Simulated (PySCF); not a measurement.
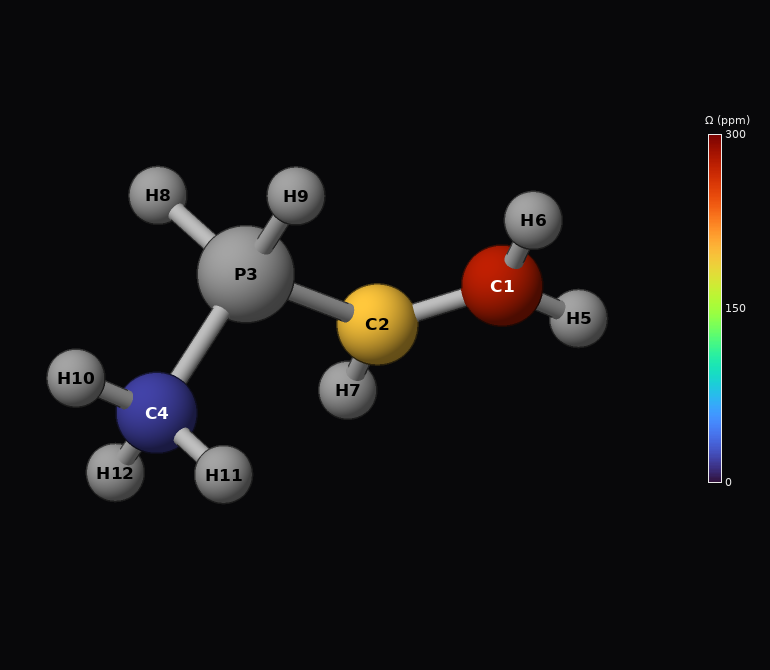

The C atoms are coloured by the span of their shielding tensor. Charge +1, singlet. The geometry was computed by an optimisation with GFN2-xTB. No frequency run is at hand to confirm it as a minimum. Method: GIAO PBE0/pcSseg-1 NMR shielding, non-relativistic, gas phase (PySCF 2.14.0). Principal shieldings σ11 ≤ σ22 ≤ σ33, span Ω = σ33 − σ11, skew κ = 3(σiso − σ22)/Ω.

### Which C atom has the most anisotropic shielding?

C1, with a span of 274 ppm.

Give the shielding tensors of the C atoms.

```json
{"atom": "C1", "σ11": "−105.3", "σ22": "6.0", "σ33": "169.0", "σiso": "23.2", "Ω": "274.3", "κ": "0.19"}
{"atom": "C2", "σ11": "−34.1", "σ22": "93.9", "σ33": "162.7", "σiso": "74.2", "Ω": "196.8", "κ": "−0.30"}
{"atom": "C4", "σ11": "173.6", "σ22": "183.6", "σ33": "192.4", "σiso": "183.2", "Ω": "18.8", "κ": "−0.06"}
```

Shieldings and span in ppm.

The geometry is semi-empirical. Around P such bond lengths and angles can be off by a tenth of an ångström or more and by several degrees, and values that hang on the shape move with them.

The PBE0/pcSseg-1 NMR shielding run behind this (12 atoms in its input) needed 14 s of wall time on one thread of Arm Neoverse N1, with a peak memory of 0.52 GiB. The host was shared, so the time is rough.
